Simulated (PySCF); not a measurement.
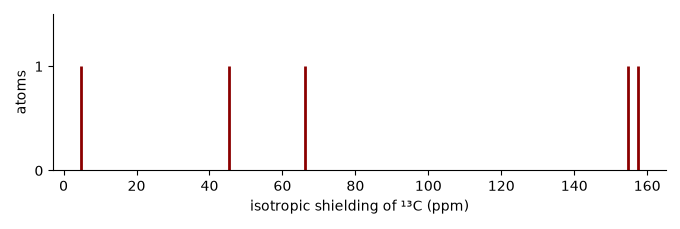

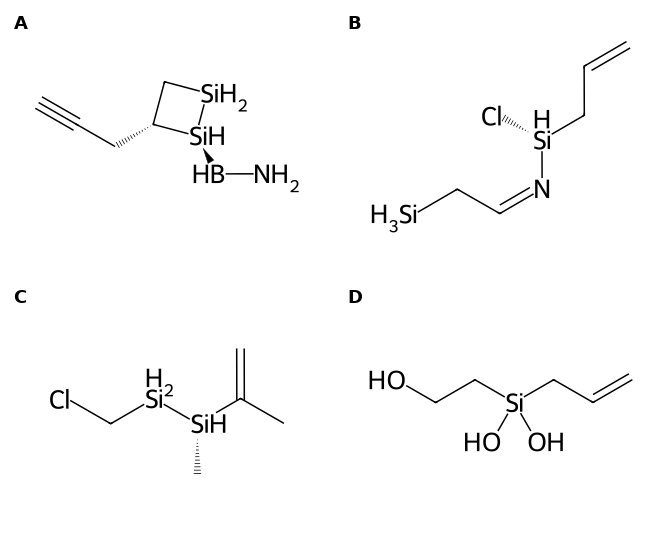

The sticks are computed shieldings of one of the molecules, for one fixed geometry (GFN2-xTB) with near-equal lines merged to their mean. Low shielding means a high chemical shift. Method: GIAO PBE0/pcSseg-1 NMR shielding, non-relativistic, gas phase (PySCF 2.14.0).

Match the spectrum to a structure.

Answer. B, `C=CC[Si@@H](Cl)/N=C\C[SiH3]`. Its 5 C atoms give lines at 4.8, 45.4, 66.1, 154.6, 157.4 ppm.

The geometry is semi-empirical. Around B, Si such bond lengths and angles can be off by a tenth of an ångström or more and by several degrees, and values that hang on the shape move with them.

Run times: 4 timed runs behind this (PBE0/pcSseg-1 NMR shielding; inputs of 21 atoms) took 78 s to 2.6 min of wall time each, on one thread of AMD EPYC or Intel Xeon at 2.5 GHz. The hosts were shared with other jobs, which can slow a run.
